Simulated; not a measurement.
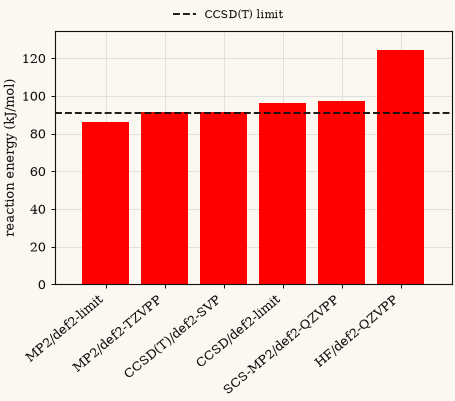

Electronic reaction energy of SiHF₃ (F[SiH](F)F) + SiH₃SCl (S[SiH2]Cl) → Si₂H₃SClF₂ (F[SiH](F)S[SiH2]Cl) + HF (F) (SMILES in brackets) at several levels (functionals in def2-TZVPP unless a basis is named), isolated molecules at PBE0-D4 triple-zeta geometries, minima by their frequencies, no zero-point or thermal terms. The line is frozen-core CCSD(T) at the basis limit (MP2 extrapolated from triple and quadruple zeta, plus CCSD(T) less MP2 in a smaller set). The distance of MP2/def2-TZVPP, CCSD(T)/def2-SVP and SCS-MP2/def2-QZVPP to the limit includes basis error. The limit lies 5.3 kJ/mol from CCSD(T)/def2-TZVPP, so the line itself is uncertain by a part of that.

Question: What range do the values span, the line included?

Answer: From 85.9 kJ/mol (MP2/def2-limit) to 124.5 kJ/mol (HF/def2-QZVPP).

Question: Give the values.

Answer:
```csv
level,kJ/mol,less CCSD(T) limit
MP2/def2-limit,85.9,−5.1
MP2/def2-TZVPP,91.2,0.2
CCSD(T)/def2-SVP,91.7,0.6
CCSD/def2-limit,96.1,5.0
SCS-MP2/def2-QZVPP,97.4,6.3
HF/def2-QZVPP,124.5,33.4
CCSD(T) limit,91.1,0.0
```

Known limits of this run: one conformer of each flexible molecule.
